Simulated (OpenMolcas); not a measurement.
**NH3 (SMILES N), step by step**

Wanted: a single-point energy (HF/ANO-RCC-MB), then the excited states (CASSCF(2,2)/ANO-RCC-VDZP), then the excited states (CASPT2(2,2)/ANO-RCC-VDZP) of NH3. 

Program for the calculation: OpenMolcas 26.06.

## Step 1: The structure to begin with

The species is NH3 (4 atoms), meant as a singlet with charge 0. As SMILES, `N`. The shape is that of a GFN2-xTB optimisation.

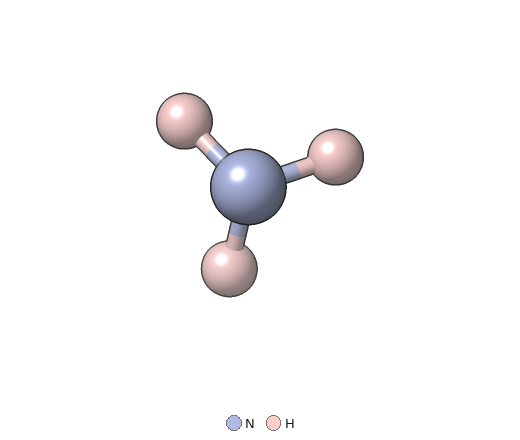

Viewed from a chosen angle; nitrogen light blue, hydrogen pink.

## Step 2: A single-point energy at HF/ANO-RCC-MB (DKH2) (run 1)

struct.xyz

```xyz
4

N     -0.068160     0.242830     0.108060
H      0.491930    -0.300470     0.753380
H     -0.891960    -0.300620    -0.118350
H      0.468190     0.358250    -0.743090
```

step1.inp

```
&GATEWAY
 Coord
 struct.xyz
 Basis
 ANO-RCC-MB
 Group
 NoSym

&SEWARD

&SCF
 PrOrbitals
 1 1
```

Launch:

```sh
$ export MOLCAS_MEM=1860
$ pymolcas step1.inp > step1.log
```

The program printed:

```text
--- Start Module: gateway ---
[...]
--- Stop Module: gateway /rc=_RC_ALL_IS_WELL_ ---
--- Start Module: seward ---
[...]
      Basis functions            8
--- Stop Module: seward /rc=_RC_ALL_IS_WELL_ ---
--- Start Module: scf ---
[...]
       Convergence after   8 Iterations
[...]
::    Total SCF energy                                -56.1330314575
[...]
      Total spin, S                                     0.0000000000
[...]
      Total electronic charge=   10.000000
      Total            charge=   -0.000000
[...]
      Dipole Moment (debye):
      Origin of the operator (angstrom)=   -0.0520    0.1853    0.0825
                   X=  4.4512E-01               Y= -1.5875E+00               Z= -7.0610E-01           Total=  1.7936E+00
      Quadrupole Moment (debye*angstrom):
[...]
--- Stop Module: scf /rc=_RC_ALL_IS_WELL_ ---
[...]
```

Run time: 1.5 s. Hardware: 1 thread of AMD EPYC 9R45 (Zen 5), shared host; peak memory 0.41 GiB.

## Step 3: The vertical excitations at CASSCF(2,2)/ANO-RCC-VDZP (DKH2, 3 states averaged) (run 2)

struct.xyz is that of step 2.

step2.inp

```
&GATEWAY
 Coord
 struct.xyz
 Basis
 ANO-RCC-MB
 Group
 NoSym

&SEWARD

&RASSCF
 FileOrb
 $CurrDir/step1.ScfOrb
 Spin
 1
 Nactel
 2 0 0
 Inactive
 4
 Ras2
 2
 CIRoot
 3 3 1
 OrbListing
 Nothing
>>> COPY $Project.RunFile RUNFIL1
>>> COPY $Project.RasOrb INPORB

&GATEWAY
 Coord
 struct.xyz
 Basis
 ANO-RCC-VDZP
 Group
 NoSym

&SEWARD
>>> COPY $Project.RunFile RUNFIL2

&EXPBAS

&RASSCF
 FileOrb
 $Project.ExpOrb
 Spin
 1
 Nactel
 2 0 0
 Inactive
 4
 Ras2
 2
 CIRoot
 3 3 1
 OrbListing
 Nothing
 OrbAppear
 Compact
```

Launch:

```sh
$ export MOLCAS_MEM=1860
$ pymolcas step2.inp > step2.log
```

The program printed:

```text
--- Start Module: gateway ---
[...]
--- Stop Module: gateway /rc=_RC_ALL_IS_WELL_ ---
[...]
      Basis functions            8
[...]
      Number of active orbitals                  2
[...]
      Spin quantum number                      0.0
[...]
      Active orbitals                            2
[...]
      Number of CSFs                             3
[...]
      Number of root(s) required                 3
[...]
      Convergence after  8 iterations
[...]
      printout of CI-coefficients larger than  0.05 for root  1
      energy=     -56.119618
      conf/sym  11     Coeff  Weight
             1  20   0.46317 0.21453
             2  ud  -0.73140 0.53495
             3  02   0.50052 0.25052
[...]
      Natural orbitals and occupation numbers for root  1
      sym 1:   0.002545   1.997455
      Natural orbitals and occupation numbers for root  2
      sym 1:   0.993457   1.006543
      Natural orbitals and occupation numbers for root  3
      sym 1:   1.997457   0.002543
      ************************************************************************************************************************
      *                                                    Final results                                                     *
[...]
::    RASSCF root number  1 Total energy:    -56.11961828
::    RASSCF root number  2 Total energy:    -55.63344221
::    RASSCF root number  3 Total energy:    -55.00000953
[...]
      Basis functions           29
[...]
--- Start Module: expbas ---
[...]
--- Stop Module: expbas /rc=_RC_ALL_IS_WELL_ ---
--- Start Module: rasscf ---
[...]
      Convergence after  9 iterations
[...]
      Natural orbitals and occupation numbers for root  1
      sym 1:   1.999335   0.000665
      Natural orbitals and occupation numbers for root  2
      sym 1:   1.075948   0.924052
      Natural orbitals and occupation numbers for root  3
      sym 1:   0.000564   1.999436
      ************************************************************************************************************************
      *                                                    Final results                                                     *
[...]
::    RASSCF root number  1 Total energy:    -56.20839318
::    RASSCF root number  2 Total energy:    -56.00724755
::    RASSCF root number  3 Total energy:    -55.55708314
[...]
      Total electronic charge=   10.000000
      Total            charge=   -0.000000
[...]
      Dipole Moment (debye):
      Origin of the operator (angstrom)=   -0.0520    0.1853    0.0825
                   X= -6.2003E-01               Y=  2.2065E+00               Z=  9.8250E-01           Total=  2.4937E+00
      Quadrupole Moment (debye*angstrom):
[...]
--- Stop Module: rasscf /rc=_RC_ALL_IS_WELL_ ---
[...]
```

Run time: 4.5 s. Hardware: 1 thread of AMD EPYC 9R45 (Zen 5), shared host; peak memory 0.41 GiB.

The roots found:

| excited state | energy (eV) |
| --- | --- |
| 1 | 5.473 |
| 2 | 17.723 |

## Step 4: The excited states at CASPT2(2,2)/ANO-RCC-VDZP (DKH2, ipea shift 0.25 Eh, pt2 variant MS, 3 states averaged) (run 3)

struct.xyz is that of step 3.

step3.inp

```
&GATEWAY
 COORD
 struct.xyz
 BASIS
 ANO-RCC-VDZP
 GROUP
 NoSym

&SEWARD

&RASSCF
 FILEORB
 $CurrDir/step2.RasOrb
 SPIN
 1
 NACTEL
 2 0 0
 INACTIVE
 4
 RAS2
 2
 CIROOT
 3 3 1
 ORBLISTING
 Nothing
 ORBAPPEAR
 Compact

&CASPT2
 MULTISTATE
 all
 IMAGINARY
 0.2

&RASSI
 NROFJOBIPHS
 1 all
 IPHNAMES
 JOBMIX
 EJOB
```

Launch:

```sh
$ export MOLCAS_MEM=1860
$ pymolcas step3.inp > step3.log
```

The program printed:

```text
--- Start Module: gateway ---
[...]
--- Stop Module: gateway /rc=_RC_ALL_IS_WELL_ ---
[...]
      Basis functions           29
[...]
      Number of active orbitals                  2
[...]
      Spin quantum number                      0.0
[...]
      Active orbitals                            2
[...]
      Number of CSFs                             3
[...]
      Number of root(s) required                 3
[...]
      Convergence after  4 iterations
[...]
      printout of CI-coefficients larger than  0.05 for root  1
      energy=     -56.208393
      conf/sym  11     Coeff  Weight
             1  20   0.61936 0.38361
             2  ud  -0.69655 0.48518
             3  02   0.36224 0.13122
[...]
      Natural orbitals and occupation numbers for root  1
      sym 1:   1.999335   0.000665
      Natural orbitals and occupation numbers for root  2
      sym 1:   1.075948   0.924052
      Natural orbitals and occupation numbers for root  3
      sym 1:   0.000564   1.999436
      ************************************************************************************************************************
      *                                                    Final results                                                     *
[...]
::    RASSCF root number  1 Total energy:    -56.20839300
::    RASSCF root number  2 Total energy:    -56.00724748
[...]
      Total electronic charge=   10.000000
      Total            charge=   -0.000000
[...]
      Dipole Moment (debye):
      Origin of the operator (angstrom)=   -0.0520    0.1853    0.0825
                   X= -6.2004E-01               Y=  2.2065E+00               Z=  9.8250E-01           Total=  2.4937E+00
      Quadrupole Moment (debye*angstrom):
[...]
--- Start Module: caspt2 ---
[...]
::    MS-CASPT2 Root  3     Total energy:    -55.75026393
[...]
--- Stop Module: caspt2 /rc=_RC_ALL_IS_WELL_ ---
--- Start Module: rassi ---
[...]
 ###    WARNING: EJOB used when HEFF is available, possible                  ###
 ###    extra interaction between states is ignored!                         ###
 ###############################################################################
[...]
::    RASSI State    1     Total energy:     -56.43517348444208
::    RASSI State    2     Total energy:     -56.19817974371541
::    RASSI State    3     Total energy:     -55.75026393151331
[...]
  SPIN-FREE ENERGIES:
  (Shifted by EMIN (a.u.) =        -56.4351734844)
 SF State       Relative EMIN(au)   Rel lowest level(eV)    D:o, cm**(-1)
     1             0.0000000000        0.0000000000              0.0000
     2             0.2369937407        6.4489282168          52014.1139
     3             0.6849095529       18.6373383883         150320.2716
[...]
--- Stop Module: rassi /rc=_RC_ALL_IS_WELL_ ---
[...]
```

It took 2.5 s on 1 thread of AMD EPYC 9R45 (Zen 5), shared host; peak memory 0.41 GiB.

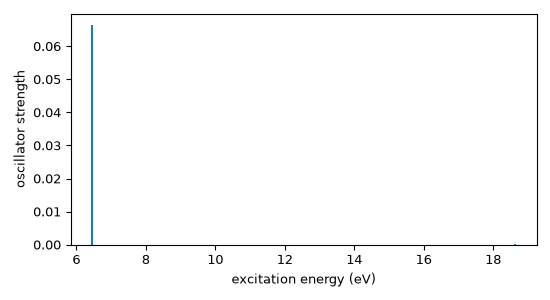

Vertical excitations as sticks.

The roots found:

| excited state | energy (eV) | strength |
| --- | --- | --- |
| 1 | 6.449 | 0.0666 |
| 2 | 18.637 | 0.0001 |

## Step 5: Summary of results

```
                                                                          quantity         value
                                                run 1, HF/ANO-RCC-MB: total energy  -56.13303 Eh
                                               run 1, HF/ANO-RCC-MB: dipole moment        1.79 D
                                                 run 1, HF/ANO-RCC-MB: HOMO energy     -12.08 eV
                                                 run 1, HF/ANO-RCC-MB: LUMO energy      12.98 eV
                                               run 1, HF/ANO-RCC-MB: HOMO–LUMO gap      25.06 eV
                  run 2, CASSCF(2,2)/ANO-RCC-VDZP: energy of the lowest of 3 roots  -56.20839 Eh
                   run 2, CASSCF(2,2)/ANO-RCC-VDZP: dipole moment (CASSCF density)        2.10 D
run 2, CASSCF(2,2)/ANO-RCC-VDZP: lowest excitation energy within this active space       5.47 eV
                  run 3, CASPT2(2,2)/ANO-RCC-VDZP: energy of the lowest of 3 roots  -56.43517 Eh
                   run 3, CASPT2(2,2)/ANO-RCC-VDZP: dipole moment (CASSCF density)        2.10 D
run 3, CASPT2(2,2)/ANO-RCC-VDZP: lowest excitation energy within this active space       6.45 eV
```

The brightest of the 2 transitions from the ground state lies at 6.45 eV (192 nm, f = 0.067). The basis has no diffuse functions, so Rydberg states are missing or pushed up, and the true lowest state may lie lower.
